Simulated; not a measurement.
## Electronic structure of Al2BCl3H4O5 in real space

Input file:

```
crystal:
  periodic: [false, false, false]
  atoms:
    - {symbol: B, position_ang: [-1.750551, 1.299276, 0.378810]}
    - {symbol: Cl, position_ang: [-0.850798, -0.985020, 1.689192]}
    - {symbol: Cl, position_ang: [-1.652697, 0.962549, -1.359974]}
    - {symbol: Cl, position_ang: [-3.230356, 1.506550, 1.210248]}
    - {symbol: H, position_ang: [-0.316929, 0.997701, 1.603700]}
    - {symbol: O, position_ang: [-0.489266, 1.678985, 0.884086]}
    - {symbol: Al, position_ang: [0.706337, 1.344140, -0.561510]}
    - {symbol: O, position_ang: [1.101571, 2.824719, -1.235821]}
    - {symbol: O, position_ang: [1.388166, -0.126592, -0.304964]}
    - {symbol: Al, position_ang: [0.647320, -1.671946, 0.026017]}
    - {symbol: O, position_ang: [1.590850, -2.926258, 0.691647]}
    - {symbol: O, position_ang: [-0.350088, -2.077745, -1.314301]}
    - {symbol: H, position_ang: [1.831072, 2.990429, -1.828717]}
    - {symbol: H, position_ang: [2.050288, -2.844843, 1.523896]}
    - {symbol: H, position_ang: [-0.674919, -2.972046, -1.402209]}
basis:
  gaussian: {orbitals: def2-TZVPP}
hamiltonian: {xc: pbe0, dispersion: d4}
output: {orbitals: {seedname: orbitals}}
```

Launched as:

```sh
dft run in.yaml --threads 4 --pin off --events-out ev --progress --plain --max-ram 66560MiB --backend cuda --devices 0, --max-vram 37GiB
```

A transition-state structure; geometry: PBE0-D4/def2-TZVP.

All numbers below come from an electronic-structure code, RKS PBE0-D4/def2-TZVPP.

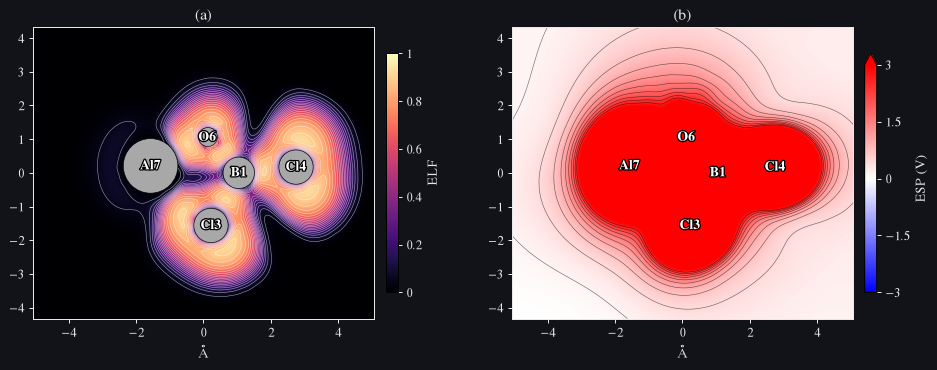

Figure 1. (a) electron localisation function; (b) molecular electrostatic potential on the plane of atoms Cl3, Al7 and O6. Grey discs cover the atomic cores in the ELF map.

**Read the bonding off the picture.**

- Atoms in the plane: B, Cl, O and Al.
- B–O (1.41 Å): the ELF peaks at about 0.90 between the atoms, as expected for a shared but strongly polarised pair.
- B–Cl (1.71 Å): the ELF peaks at about 0.90 between the atoms; a polar covalent bond.
- The ELF also peaks beside Cl3 and Cl4, away from the bonds: lone-pair regions.
- The potential has no marked negative region in this plane.

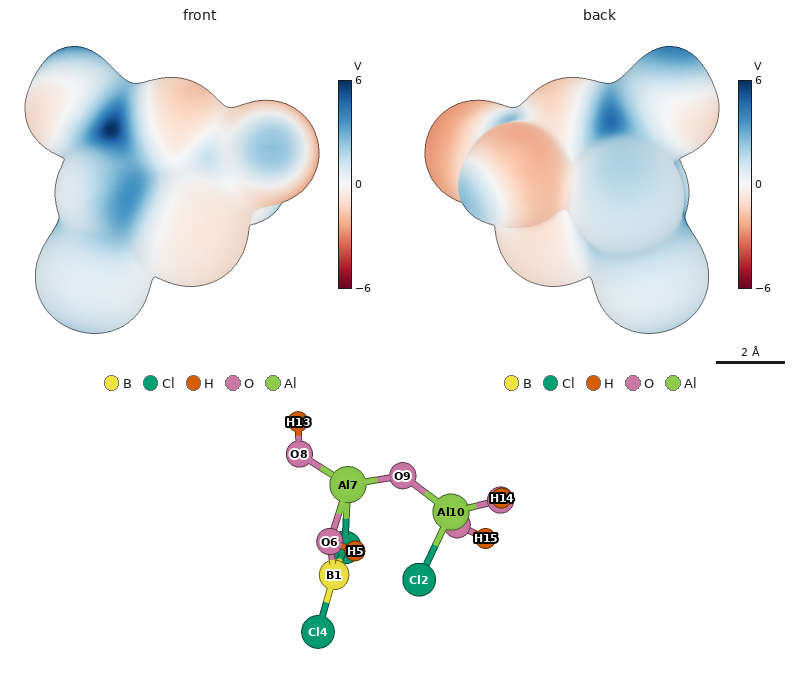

Figure 2. The molecular electrostatic potential painted on the density surface at 0.004 e/bohr³, seen from the front and from behind; the colour scale runs from red (negative) to blue (positive). The bare structure is drawn below in the same view.

**Where is the surface potential most negative and most positive?**

The most negative region (about −2.5 V, or −58 kcal/mol for a unit charge) lies over O11, the most positive (about +5.1 V, or +118 kcal/mol for a unit charge) over Al7. Cl4 shows a σ-hole: about +1.6 V, or +37 kcal/mol for a unit charge at the tip opposite its bond, against about +0.7 V, or +16 kcal/mol for a unit charge on its flanks. O11 is a likely acceptor of a hydrogen bond.

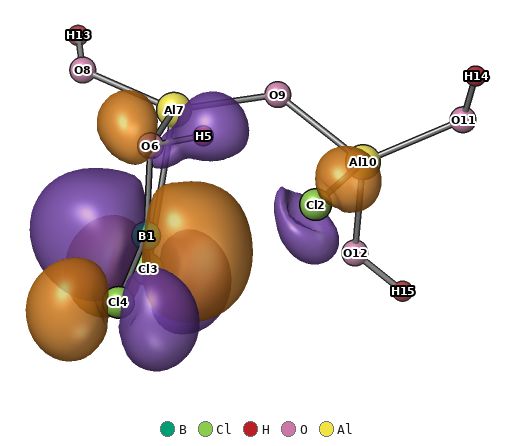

Figure 3. One frontier orbital at ±0.1 Å⁻³ᐟ² (orange and purple are the two phases), seen at an oblique angle.

**Which orbital is it: HOMO or LUMO?**

The LUMO, at −2.21 eV. Its weight (Hirshfeld) is mainly on B1 (about 45 %), Cl4 (about 20 %), Cl3 (about 15 %), O6 (about 10 %) and Cl2 (about 5 %).

Run time: the PBE0-D4/def2-TZVPP run behind this (15 atoms in its input) needed 6 s of wall time on one NVIDIA H100 GPU, with 4 threads of AMD EPYC 7R13. The host and GPU were shared with other jobs. The program was a development build.
